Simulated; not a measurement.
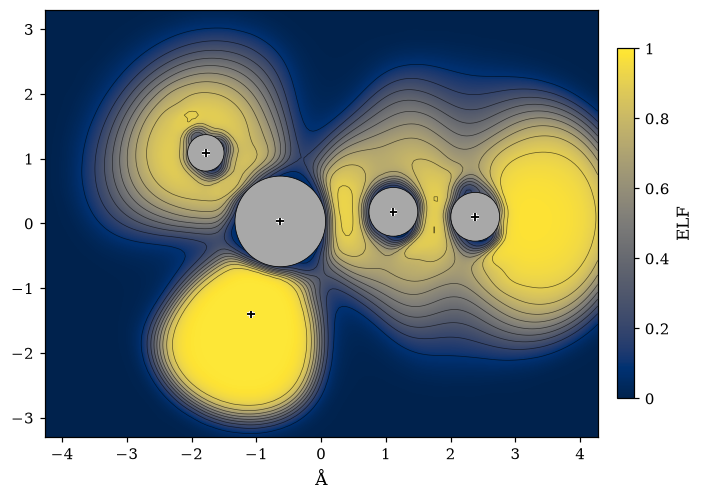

The electron localisation function on a plane through atoms (crosses mark nuclei in the plane; grey discs cover the cores).

The calculation used an electronic-structure code, isolated molecule in a Gaussian basis; Kohn-Sham density functional theory, functional PBE0.

Candidates:
A. C3H10Sn
B. CH2KLi
C. C2HOSi (charge −1)

Question: Which candidate gave the map?

Answer: Candidate C: C2HOSi on the molecular plane, which holds C, O, Si and H. C–C (1.27 Å): the ELF peaks at about 0.90 between the atoms: a multiple bond. Si–O (1.56 Å): the ELF peaks at about 0.85 between the atoms: a polar covalent bond.

Run times: 3 timed runs behind this (inputs of 5 to 14 atoms) took 3.3 to 9.3 s of wall time each, on 1 to 2 threads of Arm Neoverse V2. The hosts were shared with other jobs. The program was a development build.
